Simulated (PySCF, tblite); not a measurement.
# C6H5FO: changes of charge, part 2 of 3

tblite 0.8.0 and PySCF 2.14.0. Atoms count from 0. Earlier steps stand in the parts before.

## Step 8: Relaxing the molecule with GFN2-xTB

This step treats C6H5FO+ (doublet), labelled `O[C]1C=C(F)C=C[CH+]1` (the label fixes atoms and charge, not where charge and spin sit).

What the job is given:

```
{"job": {"kind": "relax", "xc": "GFN2-xTB", "basis": "xTB"}, "charge": 1, "multiplicity": 2}
O      2.393800    -0.764300     0.047900
C      1.084300    -0.337500     0.001000
C      0.755100     0.997900    -0.047600
C     -0.610900     1.379100    -0.100100
C     -1.614700     0.396100    -0.024300
C     -1.238300    -0.937200     0.029700
F     -2.169500    -1.869800     0.068300
C      0.113100    -1.320100     0.074900
H      2.968000     0.002000     0.017300
H      1.505700     1.771000    -0.082600
H     -0.886500     2.416700    -0.145800
H     -2.678900     0.651300    -0.058000
H      0.358300    -2.381600     0.145900
```

Standard output:

```text
step      E/eV     max force
  0    -643.95722    3.969
  1    -644.21550    1.456
  2    -644.24675    0.430
  3    -644.25612    0.316
  4    -644.26668    0.210
  5    -644.26846    0.108
  6    -644.26999    0.079
  7    -644.27061    0.058
  8    -644.27096    0.047
  9    -644.27117    0.035
 10    -644.27141    0.035
 11    -644.27166    0.047
 12    -644.27184    0.037
 13    -644.27194    0.024
 14    -644.27199    0.021
 15    -644.27205    0.021
 16    -644.27210    0.016
 17    -644.27213    0.014
 18    -644.27215    0.010
 19    -644.27216    0.007
```

Along the way:

| step | energy from step 0 (eV) | largest force (eV/Å) |
| --- | --- | --- |
| 0 | 0.0000 | 3.9691 |
| 1 | -0.2583 | 1.4562 |
| 2 | -0.2895 | 0.4305 |
| 3 | -0.2989 | 0.3164 |
| 4 | -0.3095 | 0.2095 |
| 5 | -0.3112 | 0.1085 |
| 6 | -0.3128 | 0.0787 |
| 7 | -0.3134 | 0.0580 |
| 8 | -0.3137 | 0.0473 |
| 9 | -0.3139 | 0.0349 |
| 10 | -0.3142 | 0.0353 |
| 11 | -0.3144 | 0.0467 |
| 12 | -0.3146 | 0.0372 |
| 13 | -0.3147 | 0.0242 |
| 14 | -0.3148 | 0.0206 |
| 15 | -0.3148 | 0.0214 |
| 16 | -0.3149 | 0.0156 |
| 17 | -0.3149 | 0.0136 |
| 18 | -0.3149 | 0.0100 |
| 19 | -0.3149 | 0.0073 |

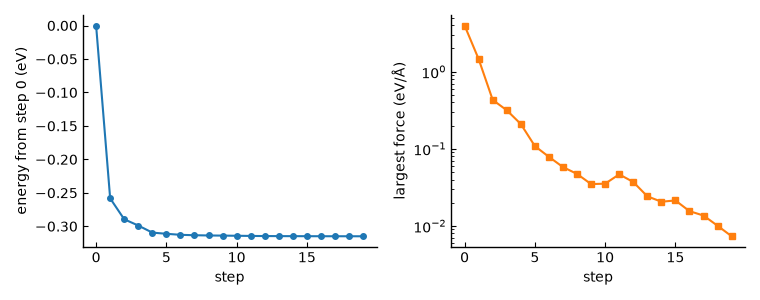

Energy and force, step by step.

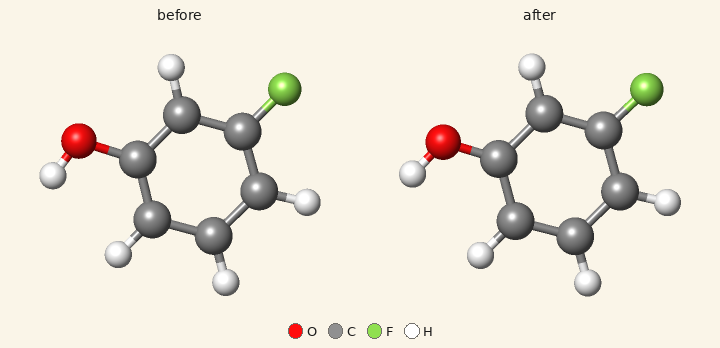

Before and after, at one scale.

Distances of close pairs at the start and the end, largest changes first:

| bond | before (Å) | after (Å) | change (Å) |
| --- | --- | --- | --- |
| O0–C1 | 1.378 | 1.296 | -0.082 |
| C1–C2 | 1.376 | 1.440 | +0.064 |
| C2–C3 | 1.419 | 1.372 | -0.047 |
| C1–C7 | 1.384 | 1.417 | +0.034 |
| C5–C7 | 1.405 | 1.372 | -0.033 |
| C4–C5 | 1.386 | 1.418 | +0.032 |
| O0–H8 | 0.958 | 0.976 | +0.018 |
| C4–H11 | 1.095 | 1.082 | -0.013 |

The next job starts from the end point, and lists it.

## Step 9: Harmonic vibrations with GFN2-xTB

What the job is given:

```
{"job": {"kind": "ir", "xc": "GFN2-xTB", "basis": "xTB"}, "charge": 1, "multiplicity": 2}
O      2.335553    -0.738779     0.052468
C      1.098982    -0.351864     0.023172
C      0.718938     1.034790    -0.056188
C     -0.606897     1.387230    -0.086117
C     -1.598669     0.401516    -0.039828
C     -1.221983    -0.963371     0.037473
F     -2.178032    -1.864318     0.076766
C      0.094008    -1.350005     0.071397
H      3.010521    -0.035351     0.014820
H      1.491596     1.791254    -0.091366
H     -0.892934     2.426836    -0.145917
H     -2.650095     0.655728    -0.061393
H      0.378368    -2.390241     0.131508
```

Standard output:

```text
mode    cm-1     km/mol
  1     166.5      0.87
  2     192.3      0.03
  3     319.9      1.70
  4     352.1      7.02
  5     441.0     29.57
  6     454.3      4.27
  7     465.8      4.46
  8     499.7      3.76
  9     577.8     37.07
 10     613.9    139.37
 11     727.7      6.50
 12     777.1     95.84
 13     829.1      4.16
 14     882.6     22.89
 15     921.8      1.50
 16     944.9      1.13
 17     970.8      5.34
 18    1059.5    320.21
 19    1086.5      3.46
 20    1144.1     30.15
 21    1177.6     10.93
 22    1226.0     62.09
 23    1320.4     33.66
 24    1346.5      1.50
 25    1356.0     69.05
 26    1439.7    394.25
 27    1482.1     93.24
 28    1569.3    114.83
 29    3075.5      2.70
 30    3080.5     33.17
 31    3102.3     33.83
 32    3104.3     17.90
 33    3341.6    235.65
ZPE 239.549  H(298)-E 259.652  G(298)-E 157.170 kJ/mol  S 343.73 J/(mol K)
```

Which atoms move in the most intense modes:

| cm⁻¹ | km/mol | atoms |
| --- | --- | --- |
| 614 | 139.4 | H8 51 %, C1 26 % |
| 777 | 95.8 | C2 16 %, H9 16 %, H11 16 %, H10 14 % |
| 1060 | 320.2 | H8 61 %, H12 11 % |
| 1356 | 69.0 | C4 28 %, C1 21 %, C3 20 % |
| 1440 | 394.2 | C1 45 %, C3 19 %, O0 16 % |
| 1482 | 93.2 | C5 25 %, C2 20 %, C4 12 %, C3 10 % |
| 1569 | 114.8 | C5 31 %, C7 27 %, C2 17 %, C3 13 % |
| 3342 | 235.7 | H8 94 % |

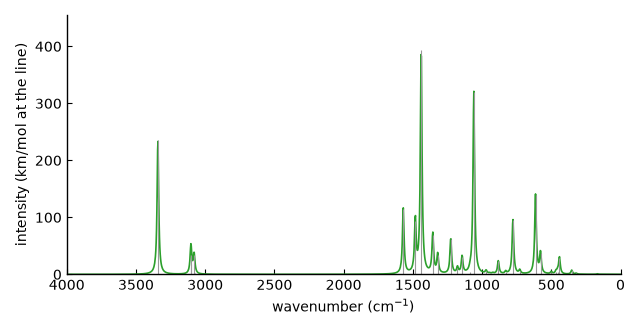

The infrared spectrum from these modes, unscaled. Lines are broadened to a width of 14 cm⁻¹ (Lorentzian).

## Step 10: Relaxing the molecule at PBE0-D3(BJ)/def2-SVP

This step treats C₆H₅FO+ (doublet), labelled `O[C]1C=C(F)C=C[CH+]1` (the label fixes atoms and charge, not where charge and spin sit).

Settings changed since step 9:

```diff
@@ -1,2 +1,2 @@
-{"job": {"kind": "ir", "xc": "GFN2-xTB", "basis": "xTB"}, "charge": 1, "multiplicity": 2}
+{"job": {"xc": "PBE0", "basis": "def2-SVP", "d3": "d3bj", "grid": 1, "kind": "geom"}, "charge": 1, "multiplicity": 2}
 O      2.335553    -0.738779     0.052468
```

Standard output:

```text
step   0  E = -405.66429534  max force = 0.017551
step   1  E = -405.66401307  max force = 0.004142
step   2  E = -405.66526869  max force = 0.002594
step   3  E = -405.66546882  max force = 0.002228
step   4  E = -405.66550850  max force = 0.002007
step   5  E = -405.66556112  max force = 0.000685
step   6  E = -405.66555516  max force = 0.000816
step   7  E = -405.66556425  max force = 0.000207
optimisation converged
```

It took 1.9 min on 1 thread of Arm Neoverse V1, shared host; peak memory 0.57 GiB.

The steps of the relaxation: (the energy doesn't fall at every step)

| step | energy from step 0 (eV) | largest force component (eV/Å) |
| --- | --- | --- |
| 0 | 0.0000 | 0.9025 |
| 1 | 0.0077 | 0.2130 |
| 2 | -0.0265 | 0.1334 |
| 3 | -0.0319 | 0.1146 |
| 4 | -0.0330 | 0.1032 |
| 5 | -0.0344 | 0.0352 |
| 6 | -0.0343 | 0.0420 |
| 7 | -0.0345 | 0.0106 |

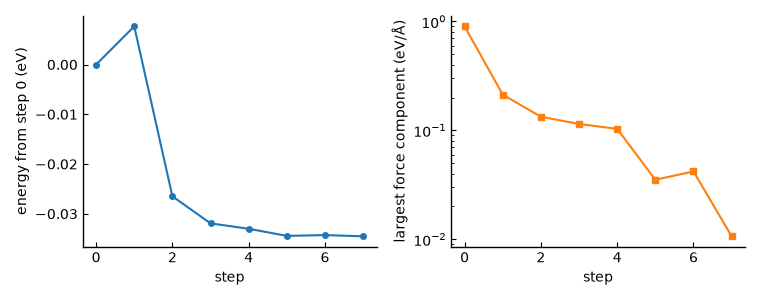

Energy and largest force along the relaxation.

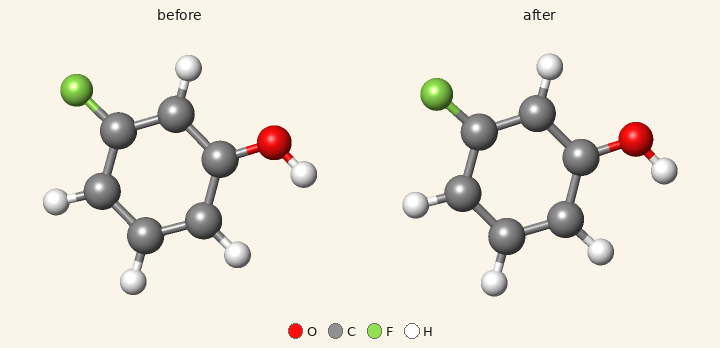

Before and after, at one scale.

Close pairs (by a distance rule), those that changed most:

| bond | before (Å) | after (Å) | change (Å) |
| --- | --- | --- | --- |
| C5–F6 | 1.314 | 1.299 | -0.015 |
| C4–C5 | 1.418 | 1.433 | +0.015 |
| C2–H9 | 1.082 | 1.094 | +0.012 |
| C3–H10 | 1.080 | 1.092 | +0.012 |
| C4–H11 | 1.082 | 1.093 | +0.011 |
| C7–H12 | 1.080 | 1.091 | +0.011 |
| C3–C4 | 1.399 | 1.406 | +0.007 |
| C1–C2 | 1.440 | 1.445 | +0.005 |

The next job starts from the end point, and lists it.

| at the end point | value |
| --- | --- |
| point group (found at 0.08 Å tolerance) | Cs |
| rotational constants (GHz, main isotopes) | 3.708, 1.834, 1.227 |
| ⟨S²⟩ | 0.773 |

## Step 11: Harmonic vibrations (C₆H₅FO+ (doublet), O[C]1C=C(F)C=C[CH+]1): PBE0-D3(BJ)/def2-SVP

What the job is given:

```
{"job": {"xc": "PBE0", "basis": "def2-SVP", "d3": "d3bj", "grid": 2, "kind": "hessian"}, "charge": 1, "multiplicity": 2}
O      2.220221    -0.725707     0.694338
C      1.036297    -0.349633     0.319808
C      0.680590     1.048139     0.228625
C     -0.587621     1.398852    -0.169731
C     -1.519355     0.394142    -0.484859
C     -1.143603    -0.985410    -0.391702
F     -2.045659    -1.868521    -0.698725
C      0.108627    -1.371559     0.004032
H      2.820399     0.010902     0.900020
H      1.426099     1.808533     0.478947
H     -0.875453     2.449376    -0.242863
H     -2.537607     0.633798    -0.803099
H      0.395724    -2.421897     0.077984
```

Standard output:

```text
coarse grid: 11792 points
cycle   1  E = -405.5102761882  dE =  1.753e+00  |g| = 4.830e-01  |ddm| = 3.141e+00
cycle   2  E = -405.3649424504  dE =  1.453e-01  |g| = 7.941e-01  |ddm| = 1.160e+00
cycle   3  E = -405.5988882085  dE = -2.339e-01  |g| = 1.012e-01  |ddm| = 7.679e-01
cycle   4  E = -405.6028051002  dE = -3.917e-03  |g| = 5.185e-02  |ddm| = 1.533e-01
cycle   5  E = -405.6040349271  dE = -1.230e-03  |g| = 1.585e-02  |ddm| = 6.136e-02
cycle   6  E = -405.6041735014  dE = -1.386e-04  |g| = 8.225e-03  |ddm| = 2.457e-02
cycle   7  E = -405.6042326055  dE = -5.910e-05  |g| = 2.811e-03  |ddm| = 1.265e-02
cycle   8  E = -405.6042466349  dE = -1.403e-05  |g| = 1.933e-03  |ddm| = 7.811e-03
cycle   9  E = -405.6042514813  dE = -4.846e-06  |g| = 6.580e-04  |ddm| = 4.554e-03
final grid: 116920 points
cycle  10  E = -405.6655468708  dE = -2.233e-05  |g| = 5.931e-03  |ddm| = 2.366e-02
cycle  11  E = -405.6655208192  dE =  2.605e-05  |g| = 1.007e-02  |ddm| = 1.491e-02
cycle  12  E = -405.6655631389  dE = -4.232e-05  |g| = 9.798e-04  |ddm| = 9.408e-03
cycle  13  E = -405.6655636070  dE = -4.681e-07  |g| = 3.212e-04  |ddm| = 1.207e-03
cycle  14  E = -405.6655636759  dE = -6.888e-08  |g| = 1.443e-04  |ddm| = 4.891e-04
cycle  15  E = -405.6655637187  dE = -4.287e-08  |g| = 9.484e-05  |ddm| = 4.116e-04
cycle  16  E = -405.6655637418  dE = -2.311e-08  |g| = 5.885e-05  |ddm| = 4.085e-04
cycle  17  E = -405.6655637466  dE = -4.767e-09  |g| = 1.607e-05  |ddm| = 1.723e-04
cycle  18  E = -405.6655637476  dE = -9.599e-10  |g| = 8.943e-06  |ddm| = 9.031e-05
cycle  19  E = -405.6655637477  dE = -1.671e-10  |g| = 6.125e-06  |ddm| = 2.632e-05
cycle  20  E = -405.6655637479  dE = -1.303e-10  |g| = 4.452e-06  |ddm| = 2.822e-05
cycle  21  E = -405.6655637479  dE = -7.094e-11  |g| = 2.371e-06  |ddm| = 2.964e-05
converged SCF energy = -405.6655637479

mode    cm-1
  1     186.7
  2     209.3
  3     348.5
  4     409.0
  5     456.7
  6     497.5
  7     528.4
  8     574.1
  9     607.0
 10     653.7
 11     748.4
 12     783.9
 13     878.4
 14     908.7
 15     957.9
 16     993.3
 17    1003.7
 18    1096.8
 19    1142.4
 20    1173.2
 21    1260.7
 22    1313.6
 23    1418.2
 24    1451.2
 25    1472.5
 26    1549.1
 27    1610.3
 28    1696.2
 29    3218.6
 30    3236.7
 31    3250.6
 32    3253.4
 33    3774.3
ZPE 255.182  H(298)-E 274.198  G(298)-E 173.642 kJ/mol  S 337.27 J/(mol K)
```

Run time: 19 min. Hardware: 1 thread of Arm Neoverse V1, shared host; peak memory 2.2 GiB.

Zero-point energy 255.18 kJ/mol (xTB gave 239.55).

## Step 12: Single point (C6H5FO): wB97X-D3(BJ)/ma-def2-TZVP

Geometry: PBE0-D3(BJ)/def2-SVP, that of another charge or spin state.

Settings changed since step 11:

```diff
@@ -1,2 +1,2 @@
-{"job": {"xc": "PBE0", "basis": "def2-SVP", "d3": "d3bj", "grid": 2, "kind": "hessian"}, "charge": 1, "multiplicity": 2}
+{"job": {"kind": "sp", "xc": "wB97X", "basis": "ma-def2-TZVP", "d3": "d3bj", "grid": 2}, "charge": 0, "multiplicity": 1}
 O      2.220221    -0.725707     0.694338
```

Standard output:

```text
coarse grid: 11792 points
cycle   1  E = -406.9030054121  dE =  1.891e+00  |g| = 7.112e-01  |ddm| = 3.533e+00
cycle   2  E = -406.9267097832  dE = -2.370e-02  |g| = 6.942e-01  |ddm| = 1.788e+00
cycle   3  E = -406.9986988815  dE = -7.199e-02  |g| = 7.211e-02  |ddm| = 7.327e-01
cycle   4  E = -406.9996302809  dE = -9.314e-04  |g| = 2.955e-02  |ddm| = 1.236e-01
cycle   5  E = -406.9998196408  dE = -1.894e-04  |g| = 7.935e-03  |ddm| = 5.010e-02
cycle   6  E = -406.9998334298  dE = -1.379e-05  |g| = 1.846e-03  |ddm| = 1.325e-02
cycle   7  E = -406.9998343794  dE = -9.496e-07  |g| = 7.282e-04  |ddm| = 5.492e-03
final grid: 116920 points
cycle   8  E = -406.9847584423  dE = -5.960e-05  |g| = 6.232e-03  |ddm| = 1.126e-01
cycle   9  E = -406.9847589554  dE = -5.132e-07  |g| = 6.057e-03  |ddm| = 1.067e-02
cycle  10  E = -406.9847637190  dE = -4.764e-06  |g| = 4.542e-04  |ddm| = 3.629e-03
cycle  11  E = -406.9847637583  dE = -3.925e-08  |g| = 1.889e-04  |ddm| = 8.714e-04
cycle  12  E = -406.9847637680  dE = -9.750e-09  |g| = 3.645e-05  |ddm| = 3.195e-04
converged SCF energy = -406.9847637680
```

It took 33 s on 1 thread of Arm Neoverse V1, shared host; peak memory 1.4 GiB.

## Step 13: Single point (C₆H₅FO+ (doublet), O[C]1C=C(F)C=C[CH+]1): wB97X-D3(BJ)/ma-def2-TZVP

Geometry: PBE0-D3(BJ)/def2-SVP.

Settings changed since step 12:

```diff
@@ -1,2 +1,2 @@
-{"job": {"kind": "sp", "xc": "wB97X", "basis": "ma-def2-TZVP", "d3": "d3bj", "grid": 2}, "charge": 0, "multiplicity": 1}
+{"job": {"kind": "sp", "xc": "wB97X", "basis": "ma-def2-TZVP", "d3": "d3bj", "grid": 2}, "charge": 1, "multiplicity": 2}
 O      2.220221    -0.725707     0.694338
```

Standard output:

```text
final grid: 116920 points
cycle   1  E = -406.6660458262  dE = -2.219e-02  |g| = 1.647e-01  |ddm| = 4.565e-01
cycle   2  E = -406.6718629698  dE = -5.817e-03  |g| = 1.295e-01  |ddm| = 2.845e-01
cycle   3  E = -406.6786656626  dE = -6.803e-03  |g| = 2.277e-02  |ddm| = 1.031e-01
cycle   4  E = -406.6789078384  dE = -2.422e-04  |g| = 7.777e-03  |ddm| = 1.561e-02
cycle   5  E = -406.6790675980  dE = -1.598e-04  |g| = 4.135e-03  |ddm| = 1.842e-02
cycle   6  E = -406.6791088608  dE = -4.126e-05  |g| = 1.962e-03  |ddm| = 8.456e-03
cycle   7  E = -406.6791225576  dE = -1.370e-05  |g| = 1.060e-03  |ddm| = 5.668e-03
cycle   8  E = -406.6791264285  dE = -3.871e-06  |g| = 6.674e-04  |ddm| = 3.046e-03
cycle   9  E = -406.6791277747  dE = -1.346e-06  |g| = 3.358e-04  |ddm| = 1.782e-03
cycle  10  E = -406.6791281817  dE = -4.069e-07  |g| = 1.397e-04  |ddm| = 1.141e-03
cycle  11  E = -406.6791282620  dE = -8.036e-08  |g| = 6.047e-05  |ddm| = 5.606e-04
cycle  12  E = -406.6791282738  dE = -1.175e-08  |g| = 4.595e-05  |ddm| = 1.212e-04
cycle  13  E = -406.6791282813  dE = -7.454e-09  |g| = 2.740e-05  |ddm| = 1.052e-04
converged SCF energy = -406.6791282813
```

Run time: 61 s. Hardware: 1 thread of Arm Neoverse V1, shared host; peak memory 1.6 GiB.

(Continued in part 3 of 3.)
